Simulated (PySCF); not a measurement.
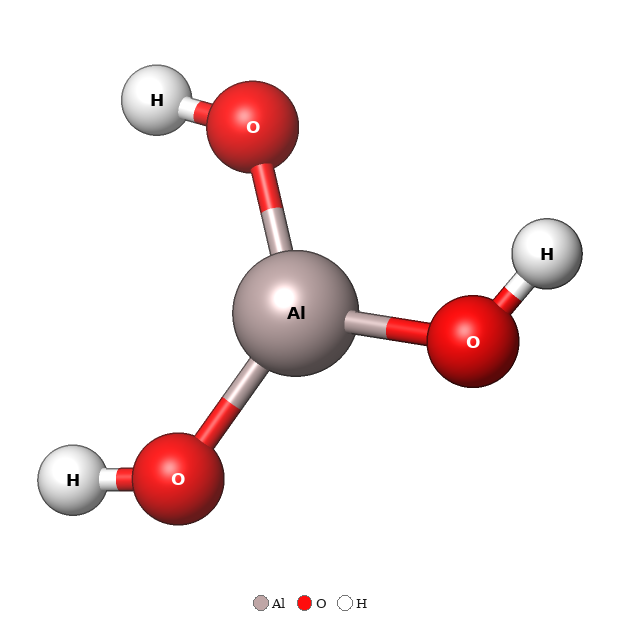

The picture shows a molecular structure as a ball-and-stick model. Every bond is drawn as one stick, whatever its order.

Which formula does it have?

AlH₃O₃, 7 atoms: 1 aluminium, 3 hydrogen and 3 oxygen.

How many bonds of each kind are drawn?

3 Al–O, 3 O–H. Sticks follow a distance rule.

More results for the same structure follow; atom numbers are the same in all pictures, views and colours differ. The geometry was computed by an optimisation with PBE/def2-SVP.

## Geometry

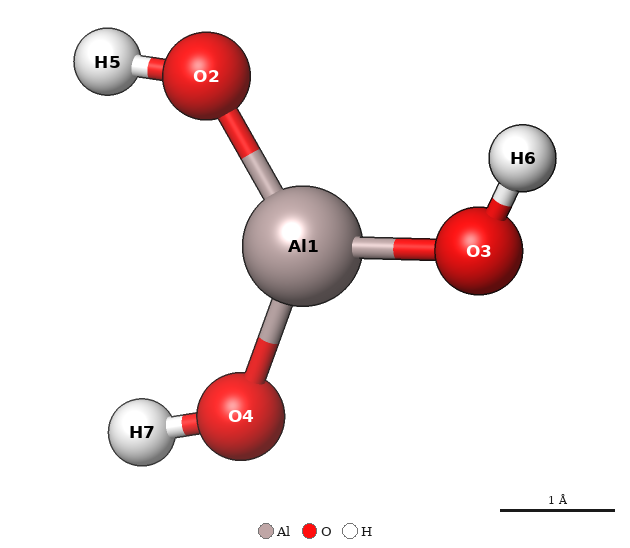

The atoms are numbered.

Give these bond angles: O2–Al1–O3, O2–Al1–O4, O3–Al1–O4, Al1–O2–H5, Al1–O3–H6, Al1–O4–H7.

| angle | degrees |
| --- | --- |
| O2–Al1–O3 | 118.4 |
| O2–Al1–O4 | 126.5 |
| O3–Al1–O4 | 115.1 |
| Al1–O2–H5 | 124.5 |
| Al1–O3–H6 | 119.8 |
| Al1–O4–H7 | 124.4 |

## Dipole moment

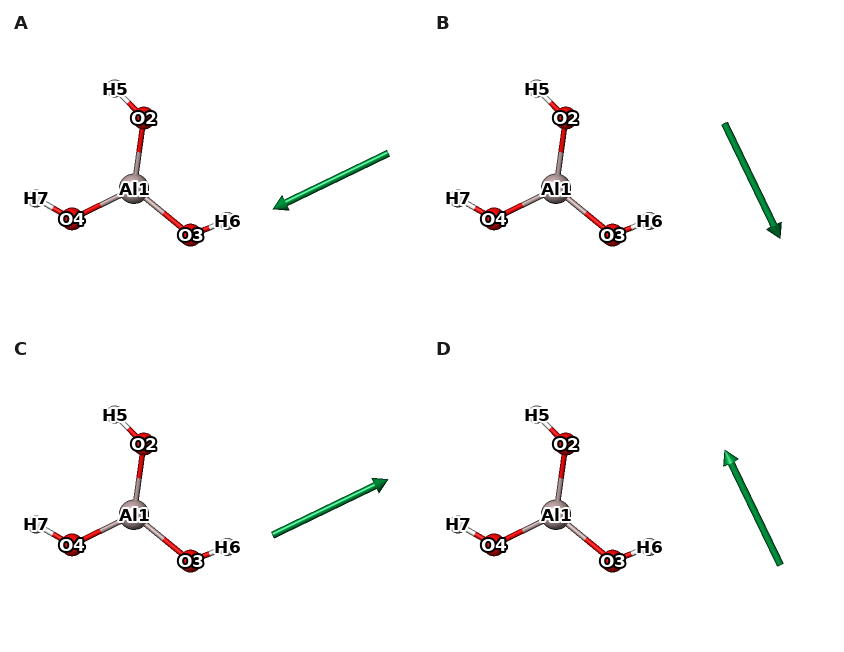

The same molecule four times, each with an arrow. Method: RKS-based PBE, Al def2-SVP, O def2-SVP, H def2-SVP; non-relativistic; density fitting (PySCF 2.14.0).

Which arrow points along the dipole moment, from the negative to the positive end?

D. The dipole moment is 2.81 D; it points from the side of O3, H6 to the side of H5 (the outermost atoms at the two ends).

## Bond orders

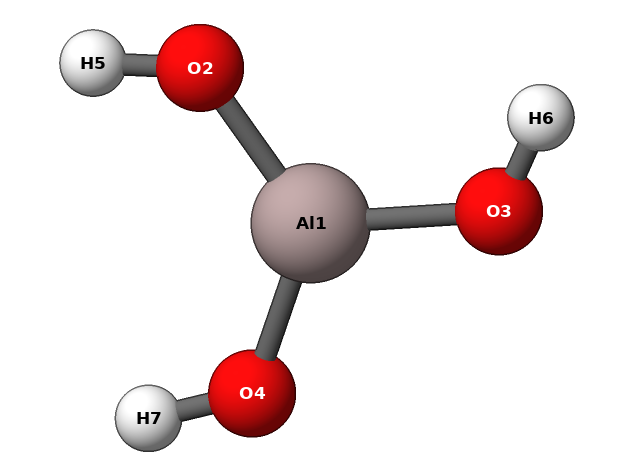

Every bond is drawn as one stick. Method: PBE/def2-SVP (PySCF 2.14.0).

List the Mayer bond orders of Al1–O2, Al1–O3, Al1–O4, O2–H5, O3–H6, O4–H7.

```tsv
bond	Mayer order	length (Å)
Al1–O2	1.16	1.717
Al1–O3	1.18	1.711
Al1–O4	1.16	1.712
O2–H5	0.96	0.968
O3–H6	0.96	0.969
O4–H7	0.96	0.968
```

## Charges

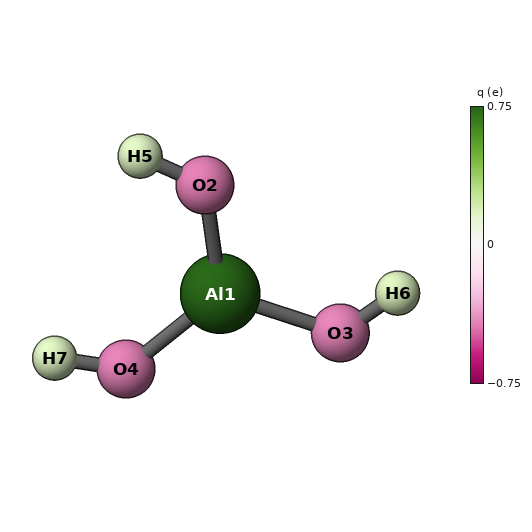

Atoms are coloured by their Mulliken charges. Method: RKS-based PBE, Al def2-SVP, O def2-SVP, H def2-SVP; non-relativistic; density fitting (PySCF 2.14.0).

Which atom carries the highest charge (most positive or least negative)?

Al1 (0.73 e).

And the lowest?

O2 (−0.43 e).

Give the Mulliken charges atom by atom.

```csv
atom,value (e)
Al1,0.73
O2,−0.43
O3,−0.42
O4,−0.42
H5,0.18
H6,0.18
H7,0.18
```

## Thermal motion

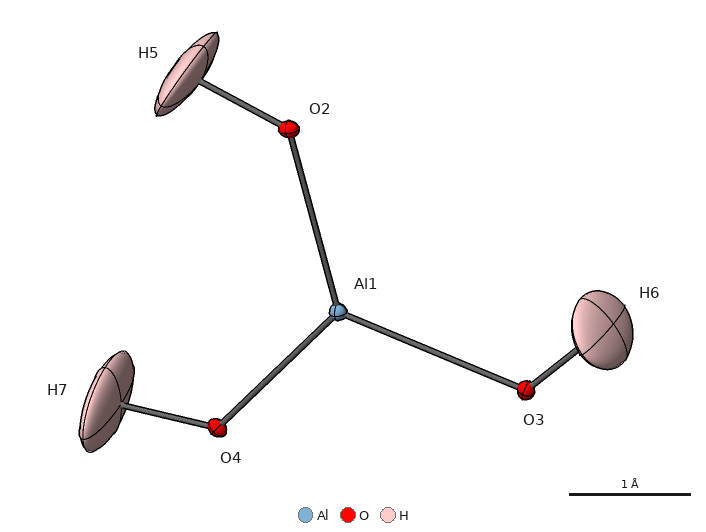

Displacement ellipsoids at the 50 % level, from the internal vibrations of the free molecule (harmonic, no overall translation or rotation; no half-axis is drawn under 0.075 Å). Vibrations computed with RKS-based PBE, Al def2-SVP, O def2-SVP, H def2-SVP; non-relativistic; density fitting (PySCF 2.14.0). Temperature: 298 K.

Which atom moves most?

H7, with U_eq = 0.0693 Å².

Does H7 move more along its bond or across it?

Across it: the root-mean-square amplitude is 0.084 Å along the bond and up to 0.395 Å across, since bending and torsion are softer than stretching.

Give the displacement parameters, one line for each set of equivalent atoms.

| atom | U_eq (Å²) | rms amplitudes (Å) |
| --- | --- | --- |
| Al1 | 0.0016 | 0.033, 0.034, 0.051 |
| O2 | 0.0023 | 0.039, 0.043, 0.059 |
| O3 | 0.0022 | 0.035, 0.043, 0.058 |
| O4 | 0.0023 | 0.042, 0.044, 0.057 |
| H5 | 0.0620 | 0.081, 0.213, 0.366 |
| H6 | 0.0455 | 0.081, 0.206, 0.296 |
| H7 | 0.0693 | 0.081, 0.212, 0.395 |

This isn't the lowest structure that the search found: a singlet minimum of C3h symmetry lies 8 kJ/mol lower at the level of the geometry. Mulliken values depend strongly on the basis set and can even reverse the polarity of a bond.

Time and hardware: one of the runs behind this, made with PySCF (7 atoms in its input), took 59 s (wall time) on 4 threads (processor not recorded).
